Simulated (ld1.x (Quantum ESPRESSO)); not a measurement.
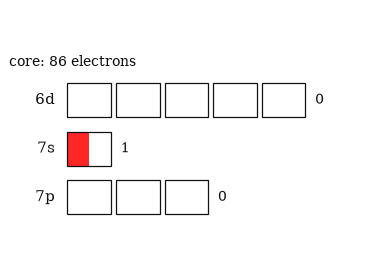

The valence shells of the reference configuration: a box for each of the 2l + 1 orbitals, shaded by the share of the shell that is filled, with the electron count at the right.

## Pseudopotential generation: Fr (part 1 of 2)

- system: francium (Fr, Z = 87), core [Rn], reference valence 6d0 7s1 7p0, valence charge 1.
- method: TM semilocal potential, LDA (PZ), scalar-relativistic, made with ld1.x (Quantum ESPRESSO) 7.5

Input file:
```
 &input
   title='Fr', zed=87., rel=1, dft='PZ', iswitch=3,
   config='[Rn] 6d0 7s1 7p0',
   nld=3, rlderiv=4.40, eminld=-2.0, emaxld=5.0, deld=0.02
 /
 &inputp
   pseudotype=1, tm=.true., lloc=0,
   nlcc=.false.,
   file_pseudopw='Fr.pp', file_wfcaegen='ae.wfc', file_wfcncgen='nc.wfc'
 /
3
7P  2  1   0.00   0.00  3.90  3.90  0.0
6D  3  2   0.00   0.00  3.15  3.15  0.0
7S  1  0   1.00   0.00  4.05  4.05  0.0
 &test
   configts(1)='6d0 7s1 7p0'
 /
```

Input of the test run:
```
 &input
   title='Fr', zed=87., rel=1, dft='PZ', iswitch=2,
   config='[Rn] 6d0 7s1 7p0'
 /
 &test
   file_pseudo='Fr.pp', nconf=7,
   configts(1)='6d0 7s1 7p0',
   configts(2)='6d0 7s0.5 7p0',
   configts(3)='6d0 7s0 7p1',
   configts(4)='6d1 7s0 7p0',
   configts(5)='6d0.5 7s0.5 7p0',
   configts(6)='6d0 7s1 7p0', lsdts(6)=1,
   configts(7)='6d0 7s0.5 7p0', lsdts(7)=1
 /
```

Hardware: 1 CPU thread, shared host.

Command:
```bash
ld1.x < Fr.in > Fr.out
```

Log:
```
     Program LD1 v.7.5
     --------------------------- All-electron run ----------------------------

     Fr
     scalar relativistic calculation

     atomic number is 87.00
     dft =PZ   lsd =0 sic =0 latt =0  beta=0.20 tr2=1.0E-14
     Exchange-correlation= PZ
                           (   1   1   0   0   0   0   0)
     mesh =1287 r(mesh) = 100.39294 a.u. xmin = -7.00 dx = 0.01250
     1 Ry =  13.60569312 eV, c = 137.03599908

     n l     nl                  e(Ry)          e(Ha)          e(eV)
     1 0     1S 1( 2.00)     -7448.5835     -3724.2918   -101343.1413
     2 0     2S 1( 2.00)     -1362.7170      -681.3585    -18540.7087
     2 1     2P 1( 6.00)     -1151.8511      -575.9255    -15671.7321
     3 0     3S 1( 2.00)      -336.1155      -168.0577     -4573.0839
     3 1     3P 1( 6.00)      -276.7225      -138.3612     -3765.0009
     4 0     4S 1( 2.00)       -81.2566       -40.6283     -1105.5526
     4 1     4P 1( 6.00)       -61.8218       -30.9109      -841.1278
     3 2     3D 1(10.00)      -220.7834      -110.3917     -3003.9111
     5 0     5S 1( 2.00)       -16.3112        -8.1556      -221.9256
     5 1     5P 1( 6.00)       -10.5517        -5.2759      -143.5634
     4 2     4D 1(10.00)       -40.8033       -20.4017      -555.1575
     6 0     6S 1( 2.00)        -2.1091        -1.0545       -28.6953
     5 2     5D 1(10.00)        -4.2407        -2.1203       -57.6974
     4 3     4F 1(14.00)       -17.9704        -8.9852      -244.4993
     6 1     6P 1( 6.00)        -0.9071        -0.4535       -12.3411
     6 2     6D 1( 0.00)        -0.0230        -0.0115        -0.3136
     7 0     7S 1( 1.00)        -0.1717        -0.0859        -2.3363
     7 1     7P 1( 0.00)        -0.0478        -0.0239        -0.6504

     final scf error:  2.8E-15 reached in  26 iterations

     Etot =  -48492.206655 Ry,  -24246.103328 Ha, -659770.082607 eV

     Ekin =   55862.171013 Ry,   27931.085507 Ha,  760043.555992 eV
     Encl = -121872.787472 Ry,  -60936.393736 Ha,-1658163.746392 eV
     Eh   =   18349.328891 Ry,    9174.664445 Ha,  249655.337902 eV
     Exc  =    -830.919087 Ry,    -415.459544 Ha,  -11305.230109 eV

     normalization and overlap integrals

     s(1S/1S) =  1.000000  <r> =   0.0148  <r2> =    0.0003  r(max) =   0.0090
     s(2S/2S) =  1.000000  <r> =   0.0622  <r2> =    0.0046  r(max) =   0.0528
     s(2P/2P) =  1.000000  <r> =   0.0572  <r2> =    0.0040  r(max) =   0.0443
     s(3S/3S) =  1.000000  <r> =   0.1605  <r2> =    0.0295  r(max) =   0.1491
     s(3P/3P) =  1.000000  <r> =   0.1636  <r2> =    0.0311  r(max) =   0.1491
     s(4S/4S) =  1.000000  <r> =   0.3503  <r2> =    0.1384  r(max) =   0.3317
     s(4P/4P) =  1.000000  <r> =   0.3754  <r2> =    0.1600  r(max) =   0.3531
     s(3D/3D) =  1.000000  <r> =   0.1484  <r2> =    0.0258  r(max) =   0.1220
     s(5S/5S) =  1.000000  <r> =   0.7491  <r2> =    0.6276  r(max) =   0.7023
     s(5P/5P) =  1.000000  <r> =   0.8473  <r2> =    0.8070  r(max) =   0.7859
     s(4D/4D) =  1.000000  <r> =   0.3916  <r2> =    0.1766  r(max) =   0.3576
     s(6S/6S) =  1.000000  <r> =   1.7578  <r2> =    3.4669  r(max) =   1.5826
     s(5D/5D) =  1.000000  <r> =   1.0347  <r2> =    1.2230  r(max) =   0.9131
     s(4F/4F) =  1.000000  <r> =   0.3972  <r2> =    0.1864  r(max) =   0.3156
     s(6P/6P) =  1.000000  <r> =   2.2604  <r2> =    5.8109  r(max) =   1.9330
     s(6D/6D) =  1.000000  <r> =   6.5690  <r2> =   54.6863  r(max) =   4.3562
     s(7S/7S) =  1.000000  <r> =   5.3821  <r2> =   32.9705  r(max) =   4.5226
     s(7P/7P) =  1.000000  <r> =   8.1932  <r2> =   76.8715  r(max) =   6.8318

     ------------------------ End of All-electron run ------------------------

     --------------------- Generating NC pseudopotential ---------------------

      Generating local pot.: lloc=0, matching radius rcloc =   4.0500

      Wfc   7P  rcut= 3.893  Using Troullier-Martins method

      Wfc   6D  rcut= 3.187  Using Troullier-Martins method

     ------------------- End of pseudopotential generation -------------------

     --------------------------- All-electron run ----------------------------

     Fr
     scalar relativistic calculation

     atomic number is 87.00
     dft =PZ   lsd =0 sic =0 latt =0  beta=0.20 tr2=1.0E-14
     Exchange-correlation= PZ
                           (   1   1   0   0   0   0   0)
     mesh =1287 r(mesh) = 100.39294 a.u. xmin = -7.00 dx = 0.01250
     1 Ry =  13.60569312 eV, c = 137.03599908

     n l     nl                  e(Ry)          e(Ha)          e(eV)
     1 0     1S 1( 2.00)     -7448.5835     -3724.2918   -101343.1413
     2 0     2S 1( 2.00)     -1362.7170      -681.3585    -18540.7087
     2 1     2P 1( 6.00)     -1151.8511      -575.9255    -15671.7321
     3 0     3S 1( 2.00)      -336.1155      -168.0577     -4573.0839
     3 1     3P 1( 6.00)      -276.7225      -138.3612     -3765.0009
     4 0     4S 1( 2.00)       -81.2566       -40.6283     -1105.5526
     4 1     4P 1( 6.00)       -61.8218       -30.9109      -841.1278
     3 2     3D 1(10.00)      -220.7834      -110.3917     -3003.9111
     5 0     5S 1( 2.00)       -16.3112        -8.1556      -221.9256
     5 1     5P 1( 6.00)       -10.5517        -5.2759      -143.5634
     4 2     4D 1(10.00)       -40.8033       -20.4017      -555.1575
     6 0     6S 1( 2.00)        -2.1091        -1.0545       -28.6953
     5 2     5D 1(10.00)        -4.2407        -2.1203       -57.6974
     4 3     4F 1(14.00)       -17.9704        -8.9852      -244.4993
     6 1     6P 1( 6.00)        -0.9071        -0.4535       -12.3411
     6 2     6D 1( 0.00)        -0.0230        -0.0115        -0.3136
     7 0     7S 1( 1.00)        -0.1717        -0.0859        -2.3363
     7 1     7P 1( 0.00)        -0.0478        -0.0239        -0.6504

     final scf error:  2.8E-15 reached in  26 iterations

     Etot =  -48492.206655 Ry,  -24246.103328 Ha, -659770.082607 eV

     Ekin =   55862.171013 Ry,   27931.085507 Ha,  760043.555992 eV
     Encl = -121872.787472 Ry,  -60936.393736 Ha,-1658163.746392 eV
     Eh   =   18349.328891 Ry,    9174.664445 Ha,  249655.337902 eV
     Exc  =    -830.919087 Ry,    -415.459544 Ha,  -11305.230109 eV

     normalization and overlap integrals

     s(1S/1S) =  1.000000  <r> =   0.0148  <r2> =    0.0003  r(max) =   0.0090
     s(2S/2S) =  1.000000  <r> =   0.0622  <r2> =    0.0046  r(max) =   0.0528
     s(2P/2P) =  1.000000  <r> =   0.0572  <r2> =    0.0040  r(max) =   0.0443
     s(3S/3S) =  1.000000  <r> =   0.1605  <r2> =    0.0295  r(max) =   0.1491
     s(3P/3P) =  1.000000  <r> =   0.1636  <r2> =    0.0311  r(max) =   0.1491
     s(4S/4S) =  1.000000  <r> =   0.3503  <r2> =    0.1384  r(max) =   0.3317
     s(4P/4P) =  1.000000  <r> =   0.3754  <r2> =    0.1600  r(max) =   0.3531
     s(3D/3D) =  1.000000  <r> =   0.1484  <r2> =    0.0258  r(max) =   0.1220
     s(5S/5S) =  1.000000  <r> =   0.7491  <r2> =    0.6276  r(max) =   0.7023
     s(5P/5P) =  1.000000  <r> =   0.8473  <r2> =    0.8070  r(max) =   0.7859
     s(4D/4D) =  1.000000  <r> =   0.3916  <r2> =    0.1766  r(max) =   0.3576
     s(6S/6S) =  1.000000  <r> =   1.7578  <r2> =    3.4669  r(max) =   1.5826
     s(5D/5D) =  1.000000  <r> =   1.0347  <r2> =    1.2230  r(max) =   0.9131
     s(4F/4F) =  1.000000  <r> =   0.3972  <r2> =    0.1864  r(max) =   0.3156
     s(6P/6P) =  1.000000  <r> =   2.2604  <r2> =    5.8109  r(max) =   1.9330
     s(6D/6D) =  1.000000  <r> =   6.5690  <r2> =   54.6863  r(max) =   4.3562
     s(7S/7S) =  1.000000  <r> =   5.3821  <r2> =   32.9705  r(max) =   4.5226
     s(7P/7P) =  1.000000  <r> =   8.1932  <r2> =   76.8715  r(max) =   6.8318

     ------------------------ End of All-electron run ------------------------

     Computing logarithmic derivative in   4.38356
     Computing logarithmic derivative in   4.38356
     Computing the partial wave expansion
       no projector for channel:   0
     R is outside the sphere for l=    1 j= 0.00
     R is outside the sphere for l=    2 j= 0.00

     ---------------------- Testing the pseudopotential ----------------------

     Fr
     scalar relativistic calculation

     atomic number is 87.00   valence charge is  1.00
     dft =PZ   lsd =0 sic =0 latt =0  beta=0.20 tr2=1.0E-14
     mesh =1287 r(mesh) = 100.39294 xmin = -7.00 dx = 0.01250

     n l     nl             e AE (Ry)        e PS (Ry)    De AE-PS (Ry)
     3 2     6D   1( 0.00)       -0.02305       -0.02312        0.00007
     1 0     7S   1( 1.00)       -0.17172       -0.17172        0.00000
     2 1     7P   1( 0.00)       -0.04780       -0.04792        0.00011

     eps = 9.8E-17  iter =  7

     Etot =  -48492.206655 Ry,  -24246.103328 Ha, -659770.082607 eV
     Etotps =    -0.291260 Ry,      -0.145630 Ha,      -3.962798 eV

     Ekin =       0.096747 Ry,       0.048373 Ha,       1.316305 eV
     Encl =      -0.395698 Ry,      -0.197849 Ha,      -5.383742 eV
     Ehrt =       0.167359 Ry,       0.083679 Ha,       2.277031 eV
     Ecxc =      -0.159668 Ry,      -0.079834 Ha,      -2.172391 eV

     ---------------------- End of pseudopotential test ----------------------
```

Output of the test run (extracts):
```
     ---------------------- Testing the pseudopotential ----------------------

     Fr
     scalar relativistic calculation

     atomic number is 87.00   valence charge is  1.00
     dft =PZ   lsd =0 sic =0 latt =0  beta=0.20 tr2=1.0E-14
     mesh =1287 r(mesh) = 100.39294 xmin = -7.00 dx = 0.01250

     n l     nl             e AE (Ry)        e PS (Ry)    De AE-PS (Ry)
     3 2     6D   1( 0.00)       -0.02305       -0.02312        0.00007
     1 0     7S   1( 1.00)       -0.17172       -0.17172        0.00000
     2 1     7P   1( 0.00)       -0.04780       -0.04792        0.00011

     eps = 9.8E-17  iter =  7

     Etot =  -48492.206655 Ry,  -24246.103328 Ha, -659770.082607 eV
     Etotps =    -0.291260 Ry,      -0.145630 Ha,      -3.962798 eV

     Ekin =       0.096747 Ry,       0.048373 Ha,       1.316305 eV
     Encl =      -0.395698 Ry,      -0.197849 Ha,      -5.383742 eV
     Ehrt =       0.167359 Ry,       0.083679 Ha,       2.277031 eV
     Ecxc =      -0.159668 Ry,      -0.079834 Ha,      -2.172391 eV

     ---------------------- End of pseudopotential test ----------------------

     ---------------------- Testing the pseudopotential ----------------------

     Fr
     scalar relativistic calculation

     atomic number is 87.00   valence charge is  1.00
     dft =PZ   lsd =0 sic =0 latt =0  beta=0.20 tr2=1.0E-14
     mesh =1287 r(mesh) = 100.39294 xmin = -7.00 dx = 0.01250

     n l     nl             e AE (Ry)        e PS (Ry)    De AE-PS (Ry)
     3 2     6D   1( 0.00)       -0.15743       -0.14718       -0.01025  !
     1 0     7S   1( 0.50)       -0.30829       -0.29909       -0.00920  !
     2 1     7P   1( 0.00)       -0.15144       -0.15567        0.00423

     eps = 2.2E-16  iter =  7

     Etot =  -48492.087036 Ry,  -24246.043518 Ha, -659768.455109 eV
     Etotps =    -0.173354 Ry,      -0.086677 Ha,      -2.358596 eV
     dEtot_ae =       0.119619 Ry
     dEtot_ps =       0.117907 Ry,   Delta E=       0.001712 Ry

     Ekin =       0.055574 Ry,       0.027787 Ha,       0.756123 eV
     Encl =      -0.204646 Ry,      -0.102323 Ha,      -2.784351 eV
     Ehrt =       0.044395 Ry,       0.022197 Ha,       0.604018 eV
     Ecxc =      -0.068676 Ry,      -0.034338 Ha,      -0.934386 eV

     ---------------------- End of pseudopotential test ----------------------

     ---------------------- Testing the pseudopotential ----------------------

     Fr
     scalar relativistic calculation

     atomic number is 87.00   valence charge is  1.00
     dft =PZ   lsd =0 sic =0 latt =0  beta=0.20 tr2=1.0E-14
     mesh =1287 r(mesh) = 100.39294 xmin = -7.00 dx = 0.01250

     n l     nl             e AE (Ry)        e PS (Ry)    De AE-PS (Ry)
     3 2     6D   1( 0.00)       -0.08271       -0.02481       -0.05790  !
     1 0     7S   1( 0.00)       -0.22832       -0.06850       -0.15982  !
     2 1     7P   1( 1.00)       -0.09558       -0.00000       -0.09558  !

     eps = 7.5E-15  iter = 28

     Etot =  -48492.079417 Ry,  -24246.039708 Ha, -659768.351443 eV
     Etotps =    -0.399218 Ry,      -0.199609 Ha,      -5.431638 eV
     dEtot_ae =       0.127238 Ry
     dEtot_ps =      -0.107958 Ry,   Delta E=       0.235196 Ry

     Ekin =       2.599536 Ry,       1.299768 Ha,      35.368483 eV
     Encl =       0.544555 Ry,       0.272277 Ha,       7.409046 eV
     Ehrt =       0.545580 Ry,       0.272790 Ha,       7.422995 eV
     Ecxc =      -0.482146 Ry,      -0.241073 Ha,      -6.559933 eV
     Epseu=      -3.606742 Ry,      -1.803371 Ha,     -49.072228 eV

     ---------------------- End of pseudopotential test ----------------------

     ---------------------- Testing the pseudopotential ----------------------

     Fr
     scalar relativistic calculation

     atomic number is 87.00   valence charge is  1.00
     dft =PZ   lsd =0 sic =0 latt =0  beta=0.20 tr2=1.0E-14
     mesh =1287 r(mesh) = 100.39294 xmin = -7.00 dx = 0.01250

     n l     nl             e AE (Ry)        e PS (Ry)    De AE-PS (Ry)
     3 2     6D   1( 1.00)       -0.04811       -0.04837        0.00026
     1 0     7S   1( 0.00)       -0.19330       -0.18921       -0.00410
     2 1     7P   1( 0.00)       -0.07192       -0.07110       -0.00083

     eps = 7.7E-16  iter = 12

     Etot =  -48492.060233 Ry,  -24246.030117 Ha, -659768.090432 eV
     Etotps =    -0.146851 Ry,      -0.073425 Ha,      -1.998007 eV
     dEtot_ae =       0.146422 Ry
     dEtot_ps =       0.144409 Ry,   Delta E=       0.002013 Ry

     Ekin =       0.377256 Ry,       0.188628 Ha,       5.132831 eV
     Encl =      -0.309168 Ry,      -0.154584 Ha,      -4.206447 eV
     Ehrt =       0.137609 Ry,       0.068804 Ha,       1.872262 eV
     Ecxc =      -0.130420 Ry,      -0.065210 Ha,      -1.774457 eV
     Epseu=      -0.222127 Ry,      -0.111064 Ha,      -3.022195 eV

     ---------------------- End of pseudopotential test ----------------------
```

(Continued in part 2.) Outcome of the run: generated.

The calculation behind this took 1.5 s of wall time on one thread (processor not recorded).
